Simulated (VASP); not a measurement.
# Sn: the relaxed cell at several levels, part 2 of 3

Which functional gives the lattice of Sn as experiment finds it, and is a dearer one worth its cost? LASPH is on for some levels and off for others; the table marks which. The start is a cell from a database of measured crystal structures.

VASP 6.6.1, plane waves and PAW; the level of theory is named at each step.

Still holding for the runs below: The k-mesh is coarse for a metal.

So far. Step 2 (Relaxation with LDA): It ends with forces that vanish by symmetry and a pressure of 0.02 GPa. The volume lies -3.5 % from that of the database's start, which holds the thermal and zero-point expansion of its experiment. LDA is known to overbind. The conventional cell has a = 5.729 and c = 3.197 Å.

The database entry behind the starting cell differs from later determinations by our own check (about 0.15 % long, nanocrystals), so it need not match the best structure at ambient conditions.

**3. Relaxation with PBEsol**

This step: PBEsol; plane waves and PAW (Sn_d) (VASP 6.6.1).

PBEsol restores the gradient expansion of exchange and is tuned for the cells of solids.

The input, INCAR:

```
SYSTEM = Sn
PREC = Accurate
ENCUT = 520
EDIFF = 1E-06
NELM = 100
ISMEAR = -1
SIGMA = 0.05
LREAL = .FALSE.
ALGO = Normal
GGA = PS
NBANDS = 20
LORBIT = 11
LWAVE = .FALSE.
LCHARG = .FALSE.
KPAR = 2
IBRION = 2
NSW = 60
ISIF = 3
EDIFFG = -0.01
```

The input, POSCAR:

```
Sn
1.0
   -2.9196440750      2.9196440750      1.5938000000
    2.9196440750     -2.9196440750      1.5938000000
    2.9196440750      2.9196440750     -1.5938000000
Sn
2
Direct
    0.0000000000      0.0000000000      0.0000000000
    0.7500000000      0.2500000000      0.5000000000
```

The input, KPOINTS:

```
Automatic mesh
0
Gamma
8 8 8
0 0 0
```

The projector-augmented-wave data sets are Sn_d (PBE family, release 64).

On the command line:

```console
> mpirun -np 2 vasp_std
```

What it wrote:

```text
[banner, memory and clock lines left out]
running    2 mpi-ranks, on    1 nodes
 distrk:  each k-point on    1 cores,    2 groups
 distr:  one band on    1 cores,    1 groups

 POSCAR found type information on POSCAR Sn
 POSCAR found :  1 types and       2 ions
 [... a notice as in an earlier step ...]

 LDA part: xc-table for (Slater+PW92), standard interpolation
 POSCAR, INCAR and KPOINTS ok, starting setup
 FFT: planning ... GRIDC
 FFT: planning ... GRID_SOFT
 FFT: planning ... GRID
 WAVECAR not read
 entering main loop
       N       E                     dE             d eps       ncg     rms          rms(c)
DAV:   1     0.218433614458E+03    0.21843E+03   -0.14590E+04  2376   0.219E+03
DAV:   2     0.135654995765E+02   -0.20487E+03   -0.20132E+03  2372   0.459E+02
DAV:   3    -0.785373439966E+01   -0.21419E+02   -0.21189E+02  2672   0.139E+02
DAV:   4    -0.852465393203E+01   -0.67092E+00   -0.66991E+00  2732   0.268E+01
DAV:   5    -0.855163769787E+01   -0.26984E-01   -0.26983E-01  3268   0.510E+00    0.242E+00
DAV:   6    -0.851887826618E+01    0.32759E-01   -0.51996E-02  3200   0.337E+00    0.130E+00
DAV:   7    -0.850908417214E+01    0.97941E-02   -0.25232E-02  3216   0.233E+00    0.193E-01
DAV:   8    -0.850854087587E+01    0.54330E-03   -0.21264E-03  2984   0.660E-01    0.323E-02
DAV:   9    -0.850854677386E+01   -0.58980E-05   -0.61743E-05  3240   0.737E-02    0.138E-02
DAV:  10    -0.850854601257E+01    0.76129E-06   -0.50545E-06  2808   0.288E-02
   1 F= -.85085460E+01 E0= -.85036835E+01  d E =-.850855E+01
 curvature:   0.00 expect dE= 0.000E+00 dE for cont linesearch  0.000E+00
 trial: gam= 0.00000 g(F)=  0.652E-49 g(S)=  0.656E-02 ort = 0.000E+00 (trialstep = 0.100E+01)
 search vector abs. value=  0.656E-02
 bond charge predicted
       N       E                     dE             d eps       ncg     rms          rms(c)
DAV:   1    -0.859712518843E+01   -0.88578E-01   -0.18759E+00  2736   0.194E+01    0.155E+00
DAV:   2    -0.853251165413E+01    0.64614E-01   -0.12699E-01  2952   0.567E+00    0.758E-01
DAV:   3    -0.851288017597E+01    0.19631E-01   -0.49948E-02  3176   0.351E+00    0.142E-01
DAV:   4    -0.851235746987E+01    0.52271E-03   -0.49451E-03  2796   0.849E-01    0.393E-02
DAV:   5    -0.851233621487E+01    0.21255E-04   -0.21864E-04  3288   0.157E-01    0.174E-02
DAV:   6    -0.851233464473E+01    0.15701E-05   -0.22378E-05  2576   0.506E-02    0.283E-03
DAV:   7    -0.851233481657E+01   -0.17184E-06   -0.14355E-06  1628   0.177E-02
   2 F= -.85123348E+01 E0= -.85080709E+01  d E =-.378880E-02
[...]
3 F= -.85123647E+01 E0= -.85081149E+01  d E =-.381865E-02
[...]
4 F= -.85131642E+01 E0= -.85089316E+01  d E =-.799551E-03
[...]
5 F= -.85131842E+01 E0= -.85089503E+01  d E =-.819571E-03
[...]
6 F= -.85131723E+01 E0= -.85089382E+01  d E =-.807617E-03
[...]
7 F= -.85131878E+01 E0= -.85089540E+01  d E =-.823149E-03
[...]
8 F= -.85131878E+01 E0= -.85089536E+01  d E =-.823092E-03
 curvature:  -0.99 expect dE=-0.413E-04 dE for cont linesearch -0.383E-07
 trial: gam=-0.06201 g(F)=  0.142E-51 g(S)=  0.416E-04 ort = 0.823E-05 (trialstep = 0.107E+01)
 search vector abs. value=  0.474E-04
 bond charge predicted
       N       E                     dE             d eps       ncg     rms          rms(c)
DAV:   1    -0.851396319084E+01   -0.77515E-03   -0.16947E-02  2736   0.195E+00    0.148E-01
DAV:   2    -0.851338068781E+01    0.58250E-03   -0.11560E-03  3112   0.551E-01    0.709E-02
DAV:   3    -0.851320925298E+01    0.17143E-03   -0.45241E-04  3184   0.335E-01    0.126E-02
DAV:   4    -0.851320083409E+01    0.84189E-05   -0.40895E-05  2832   0.778E-02    0.365E-03
DAV:   5    -0.851320010946E+01    0.72463E-06   -0.14614E-06  1608   0.162E-02
   9 F= -.85132001E+01 E0= -.85089853E+01  d E =-.123520E-04
 trial-energy change:   -0.000012  1 .order   -0.000007   -0.000044    0.000029
 step:   0.7370(harm=  0.6445)  dis= 0.00000  next Energy=    -8.513205 (dE=-0.168E-04)
 reached required accuracy - stopping structural energy minimisation
```

Wall time 63 s (2 MPI ranks of Intel Xeon 6975P-C (Granite Rapids), shared host); peak memory 0.47 GiB.

Parts of OUTCAR (step 3):

```text
 Found     59 irreducible k-points:

   NELECT =      28.0000    total number of electrons

 E-fermi :   7.8679

 k-point     1 :       0.0000    0.0000    0.0000
  band No.  band energies     occupation
    ...
     10     -13.1245      2.00000
     11      -3.2949      2.00000
     12       4.5226      2.00000
     13       6.0004      2.00000
     14       6.0004      2.00000
     15      10.9371      0.00000
     16      14.3553      0.00000
     17      14.3553      0.00000
     18      14.4654      0.00000
     19      14.5557      0.00000
    ...

 k-point     2 :       0.1250    0.0000    0.0000
  band No.  band energies     occupation
    ...
     10     -13.1351      2.00000
     11      -2.9897      2.00000
     12       4.1069      2.00000
     13       6.0102      2.00000
     14       6.9797      2.00000
     15      11.4548      0.00000
     16      12.0776      0.00000
     17      12.5471      0.00000
     18      13.6212      0.00000
     19      14.0996      0.00000
    ...

  Total       -0.0195502     -0.0195502     -0.0144688      0.0000000      0.0000000      0.0000000
  in kB       -0.5819700     -0.5819700     -0.4307057      0.0000000      0.0000000      0.0000000
  external PRESSURE =      -0.5315485 kB  Pullay stress =       0.0000000 kB

  energy-cutoff  :      520.00
  volume of cell :       53.82
      direct lattice vectors                 reciprocal lattice vectors
    -2.889863731  2.889863731  1.611192680     0.000000000  0.173018539  0.310329116
     2.889863731 -2.889863731  1.611192680     0.173018539  0.000000000  0.310329116
     2.889863731  2.889863731 -1.611192680     0.173018539  0.173018539  0.000000000

 POSITION                                       TOTAL-FORCE (eV/Angst)
 -----------------------------------------------------------------------------------
      0.00000      0.00000      0.00000        -0.000000      0.000000      0.000000
     -0.00000      2.88986      0.80560         0.000000     -0.000000     -0.000000
 -----------------------------------------------------------------------------------
    total drift:                               -0.000000      0.000000     -0.000000

  FREE ENERGIE OF THE ION-ELECTRON SYSTEM (eV)
  ---------------------------------------------------
  free  energy   TOTEN  =        -8.5132001095 eV

  energy  without entropy=       -8.5047705208  energy(sigma->0) =       -8.50898532

 total charge
# of ion       s       p       d       tot
------------------------------------------
    1        1.229   1.024   9.979  12.232
    2        1.229   1.024   9.979  12.232
--------------------------------------------------
tot          2.459   2.047  19.957  24.463

[... 9 parts as in an earlier step ...]

[... 5 further parts left out ...]
```

The PAW data sets were made with PBE, which is usual practice but a small mismatch for other functionals.

Relaxation path:

```csv
step,energy less that of the first step (eV),largest force (eV/Å),pressure (GPa),volume (Å³)
1,0.0000,0.0000,-0.60,54.34
2,-0.0038,0.0000,0.19,53.55
3,-0.0038,0.0000,0.34,53.45
4,-0.0046,0.0000,0.07,53.69
5,-0.0046,0.0000,0.08,53.72
6,-0.0046,0.0000,0.03,53.78
7,-0.0046,0.0000,0.07,53.74
8,-0.0046,0.0000,0.07,53.74
9,-0.0047,0.0000,-0.05,53.82
```

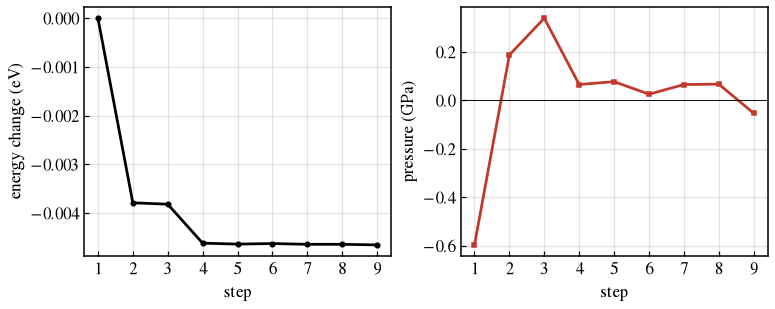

Energy and pressure along the relaxation.

```csv
"conventional cell, symmetrised",before,after,change
a (Å),5.839,5.780,-1.0 %
b (Å),5.839,5.780,-1.0 %
c (Å),3.188,3.222,+1.1 %
volume (Å³/atom),27.17,26.91,-1.0 %
```

The relaxed structure:

```xyz
2
Lattice="-2.8899 2.8899 1.6112 2.8899 -2.8899 1.6112 2.8899 2.8899 -1.6112" Properties=species:S:1:pos:R:3 pbc="T T T"
Sn    0.0000    0.0000    0.0000
Sn    0.0000    2.8899    0.8056
```

This step gave:

```yaml
free_energy_toten: -8.513 eV
energy_at_zero_smearing: -8.509 eV
fermi_energy: 7.868 eV
pressure: -0.05315 GPa
scf_cycles_over_all_ionic_steps: 52
```

It ends at 26.91 Å³/atom, -1.0 % from the start, with -0.05 GPa left. The conventional cell has a = 5.780 and c = 3.222 Å.

**4. Relaxation with PBE**

This step: PBE; plane waves and PAW (Sn_d) (VASP 6.6.1).

PBE, the usual starting point, adds the gradient of the density.

Edit INCAR of step 3 so:

```diff
@@ -9,3 +9,3 @@
 ALGO = Normal
-GGA = PS
+GGA = PE
 NBANDS = 20
```

POSCAR is that of step 3.

KPOINTS is that of step 3.

On the command line:

```console
> mpirun -np 2 vasp_std
```

What it wrote:

```text
[banner, memory and clock lines left out]
running    2 mpi-ranks, on    1 nodes
[...]
LDA part: xc-table for (Slater+PW92), standard interpolation
 POSCAR, INCAR and KPOINTS ok, starting setup
[...]
entering main loop
       N       E                     dE             d eps       ncg     rms          rms(c)
DAV:   1     0.219324416150E+03    0.21932E+03   -0.14621E+04  2376   0.219E+03
DAV:   2     0.145292998001E+02   -0.20480E+03   -0.20125E+03  2372   0.460E+02
DAV:   3    -0.690650222017E+01   -0.21436E+02   -0.21205E+02  2672   0.139E+02
DAV:   4    -0.757602158856E+01   -0.66952E+00   -0.66851E+00  2720   0.268E+01
[...]
DAV:   9    -0.758317389588E+01   -0.64191E-05   -0.59497E-05  3220   0.729E-02    0.136E-02
DAV:  10    -0.758317255625E+01    0.13396E-05   -0.79691E-06  3020   0.392E-02    0.113E-03
DAV:  11    -0.758317278412E+01   -0.22787E-06   -0.31631E-07  1652   0.787E-03
   1 F= -.75831728E+01 E0= -.75783445E+01  d E =-.758317E+01
[... from here on, the cycles between the ionic steps are left out ...]
   2 F= -.76019607E+01 E0= -.75973262E+01  d E =-.187879E-01
   3 F= -.76027020E+01 E0= -.75980151E+01  d E =-.195292E-01
   4 F= -.76026964E+01 E0= -.75980146E+01  d E =-.195236E-01
   5 F= -.76038477E+01 E0= -.75996277E+01  d E =-.115138E-02
   6 F= -.76043982E+01 E0= -.76005354E+01  d E =-.170188E-02
   7 F= -.76044025E+01 E0= -.76005609E+01  d E =-.170618E-02
[...]
reached required accuracy - stopping structural energy minimisation
```

Wall time 57 s (2 MPI ranks); peak memory 0.46 GiB.

Parts of OUTCAR (step 4):

```text
  Total       -0.0103979     -0.0103979     -0.0066190      0.0000000      0.0000000      0.0000000
  in kB       -0.2928781     -0.2928781     -0.1864380      0.0000000      0.0000000      0.0000000
  external PRESSURE =      -0.2573981 kB  Pullay stress =       0.0000000 kB

 POSITION                                       TOTAL-FORCE (eV/Angst)
 -----------------------------------------------------------------------------------
      0.00000      0.00000      0.00000         0.000000     -0.000000      0.000000
      0.00000      2.93960      0.82281        -0.000000      0.000000     -0.000000
 -----------------------------------------------------------------------------------
    total drift:                               -0.000000      0.000000     -0.000000

  FREE ENERGIE OF THE ION-ELECTRON SYSTEM (eV)
  ---------------------------------------------------
  free  energy   TOTEN  =        -7.6044025338 eV

  energy  without entropy=       -7.5967191724  energy(sigma->0) =       -7.60056085

[... 2 parts as in an earlier step ...]

[... 2 further parts left out ...]
[key lines of the parts left out:]
E-fermi :   7.3838
```

Step by step:

```csv
step,energy less that of the first step (eV),largest force (eV/Å),pressure (GPa),volume (Å³)
1,0.0000,0.0000,2.32,54.34
2,-0.0188,0.0000,-0.54,57.49
3,-0.0195,0.0000,-0.06,56.95
4,-0.0195,0.0000,-0.15,57.00
5,-0.0207,0.0000,-0.15,56.95
6,-0.0212,0.0000,-0.08,56.89
7,-0.0212,0.0000,-0.03,56.88
```

```csv
"conventional cell, symmetrised",before,after,change
a (Å),5.839,5.879,+0.7 %
b (Å),5.839,5.879,+0.7 %
c (Å),3.188,3.291,+3.3 %
volume (Å³/atom),27.17,28.44,+4.7 %
```

Final coordinates:

```
Sn
1.0
    -2.93960    2.93960    1.64563
     2.93960   -2.93960    1.64563
     2.93960    2.93960   -1.64563
Sn
2
Cartesian
  0.0000 0.0000 0.0000
  0.0000 2.9396 0.8228
```

It ends at 28.44 Å³/atom, +4.7 % from the start, with -0.03 GPa left. The conventional cell has a = 5.879 and c = 3.291 Å.

**5. Relaxation with r2SCAN**

This step: r2SCAN; plane waves and PAW (Sn_d) (VASP 6.6.1).

r2SCAN adds the kinetic-energy density, costs more than a GGA and is run with LASPH.

Edit INCAR of step 4 so:

```diff
@@ -9,3 +9,4 @@
 ALGO = Normal
-GGA = PE
+METAGGA = R2SCAN
+LASPH = .TRUE.
 NBANDS = 20
```

POSCAR is that of step 4.

KPOINTS is that of step 4.

On the command line:

```console
> mpirun -np 2 vasp_std
```

What it wrote:

```text
[banner, memory and clock lines left out]
running    2 mpi-ranks, on    1 nodes
[...]
[... a notice as in an earlier step ...]

 LDA part: xc-table for (None), standard interpolation
 POSCAR, INCAR and KPOINTS ok, starting setup
[...]
entering main loop
       N       E                     dE             d eps       ncg     rms          rms(c)
DAV:   1     0.180286664697E+03    0.18029E+03   -0.14965E+04  2368   0.225E+03
DAV:   2    -0.301842618484E+02   -0.21047E+03   -0.20683E+03  2368   0.472E+02
DAV:   3    -0.526451463790E+02   -0.22461E+02   -0.22243E+02  2664   0.144E+02
DAV:   4    -0.533670379462E+02   -0.72189E+00   -0.72083E+00  2720   0.281E+01
[...]
DAV:  12    -0.492300301488E+02   -0.12215E-05   -0.21389E-06  2264   0.173E-02    0.418E-03
DAV:  13    -0.492300277923E+02    0.23565E-05   -0.27350E-06  1944   0.267E-02    0.729E-04
DAV:  14    -0.492300277884E+02    0.38463E-08   -0.25105E-07  1424   0.446E-03
   1 F= -.49230028E+02 E0= -.49225621E+02  d E =-.492300E+02
[... from here on, the cycles between the ionic steps are left out ...]
   2 F= -.49237303E+02 E0= -.49233581E+02  d E =-.727556E-02
   3 F= -.49237351E+02 E0= -.49233661E+02  d E =-.732291E-02
   4 F= -.49239325E+02 E0= -.49235794E+02  d E =-.197421E-02
   5 F= -.49239474E+02 E0= -.49236082E+02  d E =-.212360E-02
   6 F= -.49239473E+02 E0= -.49236057E+02  d E =-.212268E-02
   7 F= -.49239475E+02 E0= -.49236069E+02  d E =-.212426E-02
   8 F= -.49239486E+02 E0= -.49236117E+02  d E =-.105548E-04
 trial-energy change:   -0.000011  1 .order   -0.000011   -0.000022   -0.000000
 step:   1.0907(harm=  1.0907)  dis= 0.00000  next Energy=   -49.239486 (dE=-0.110E-04)
 reached required accuracy - stopping structural energy minimisation
```

Elapsed: 4.5 min, on 2 MPI ranks; peak memory 0.49 GiB; 9 min of CPU time.

Parts of OUTCAR (step 5):

```text
  Total       -0.0032296     -0.0032296      0.0005893      0.0000000      0.0000000      0.0000000
  in kB       -0.0935455     -0.0935455      0.0170695      0.0000000      0.0000000      0.0000000
  external PRESSURE =      -0.0566738 kB  Pullay stress =       0.0000000 kB

 POSITION                                       TOTAL-FORCE (eV/Angst)
 -----------------------------------------------------------------------------------
      0.00000      5.81019      0.00000         0.000000     -0.000000      0.000000
     -0.00000      2.90509      0.81928        -0.000000      0.000000     -0.000000
 -----------------------------------------------------------------------------------
    total drift:                                0.000000      0.000000     -0.000000

  FREE ENERGIE OF THE ION-ELECTRON SYSTEM (eV)
  ---------------------------------------------------
  free  energy   TOTEN  =       -49.2394855101 eV

  energy  without entropy=      -49.2327485761  energy(sigma->0) =      -49.23611704

[... 2 parts as in an earlier step ...]

[... 2 further parts left out ...]
[key lines of the parts left out:]
E-fermi :   7.6440
```

Relaxation path:

```csv
step,energy less that of the first step (eV),largest force (eV/Å),pressure (GPa),volume (Å³)
1,0.0000,0.0000,0.92,54.34
2,-0.0073,0.0000,-0.32,55.57
3,-0.0073,0.0000,-0.41,55.69
4,-0.0093,0.0000,-0.07,55.37
5,-0.0094,0.0000,0.11,55.25
6,-0.0094,0.0000,0.03,55.27
7,-0.0094,0.0000,0.04,55.26
8,-0.0095,0.0000,-0.01,55.31
```

```csv
"conventional cell, symmetrised",before,after,change
a (Å),5.839,5.810,-0.5 %
b (Å),5.839,5.810,-0.5 %
c (Å),3.188,3.277,+2.8 %
volume (Å³/atom),27.17,27.66,+1.8 %
```

Final coordinates:

```xyz
2
Lattice="-2.9051 2.9051 1.6386 2.9051 -2.9051 1.6386 2.9051 2.9051 -1.6386" Properties=species:S:1:pos:R:3 pbc="T T T"
Sn    0.0000    0.0000    0.0000
Sn    0.0000    2.9051    0.8193
```

It ends at 27.66 Å³/atom, +1.8 % from the start, with -0.01 GPa left. The conventional cell has a = 5.810 and c = 3.277 Å.

**6. Relaxation with PBE + D3(BJ)**

This step: PBE with D3(BJ); plane waves and PAW (Sn_d) (VASP 6.6.1).

A dispersion term adds the long-range attraction that semilocal functionals lack. D3 with Becke-Johnson damping keeps a finite attraction at short range.

Edit INCAR of step 5 so:

```diff
@@ -9,4 +9,4 @@
 ALGO = Normal
-METAGGA = R2SCAN
-LASPH = .TRUE.
+GGA = PE
+IVDW = 12
 NBANDS = 20
```

POSCAR is that of step 5.

KPOINTS is that of step 5.

On the command line:

```console
> mpirun -np 2 vasp_std
```

What it wrote:

```text
[... set-up lines as in an earlier step ...]
 entering main loop
       N       E                     dE             d eps       ncg     rms          rms(c)
[... 11 cycles as in an earlier step ...]
   1 F= -.83613966E+01 E0= -.83565683E+01  d E =-.836140E+01
[...]
2 F= -.83639901E+01 E0= -.83597211E+01  d E =-.259350E-02
[...]
3 F= -.83646444E+01 E0= -.83605141E+01  d E =-.324782E-02
[...]
4 F= -.83647143E+01 E0= -.83606013E+01  d E =-.331777E-02
[...]
5 F= -.83647155E+01 E0= -.83606035E+01  d E =-.331891E-02
[...]
reached required accuracy - stopping structural energy minimisation
```

The job ended after 39 s (2 MPI ranks; peak memory 0.47 GiB; 77 s of CPU time).

OUTCAR, selected parts (step 6):

```text
 Edisp (eV)   -0.77718

 Edisp (eV)   -0.77717

  Total       0.00983     0.00983     0.00918     0.00000     0.00000     0.00000
  in kB       0.28925     0.28925     0.27014     0.00000     0.00000     0.00000
  external pressure =        0.28 kB  Pullay stress =        0.00 kB

 POSITION                                       TOTAL-FORCE (eV/Angst)
 -----------------------------------------------------------------------------------
      0.00000     -0.00000      0.00000         0.000000      0.000000     -0.000000
     -0.00000      2.90101      0.80833        -0.000000     -0.000000      0.000000
 -----------------------------------------------------------------------------------
    total drift:                               -0.000000      0.000000     -0.000000

  FREE ENERGIE OF THE ION-ELECTRON SYSTEM (eV)
  ---------------------------------------------------
  free  energy   TOTEN  =        -8.3647154890 eV

  energy  without entropy=       -8.3564915147  energy(sigma->0) =       -8.36060350

[... 2 parts as in an earlier step ...]

[... 2 further parts left out ...]
[key lines of the parts left out:]
E-fermi :   7.9057
```

Dispersion corrections of this kind ignore metallic screening and tend to overbind metals.

It ends at 27.21 Å³/atom, +0.1 % from the start, with 0.03 GPa left. The conventional cell has a = 5.802 and c = 3.233 Å. Against plain PBE, the dispersion term moves a by -1.3 % and c by -1.8 %.

(Part 2 of 3 ends here.)

[Lines on the potential files, build, host, timing and source positions are cut from VASP's logs without a mark.]

[Logs are printed without paths, hosts, clocks, repeated set-up lines and the standing remarks that a program may print on its own settings, such as how far it seeks lower states.]

[Hosts, paths, dates, database ids (printed as entryN), source tags and the programs' standing remarks are cut or masked in the printed files.]

[A measured line is paired with the nearest computed mode of its activity, which favours agreement.]

[In band tables of VASP the shares of atoms and orbitals are scaled to a sum of 1 inside the atoms' spheres.]
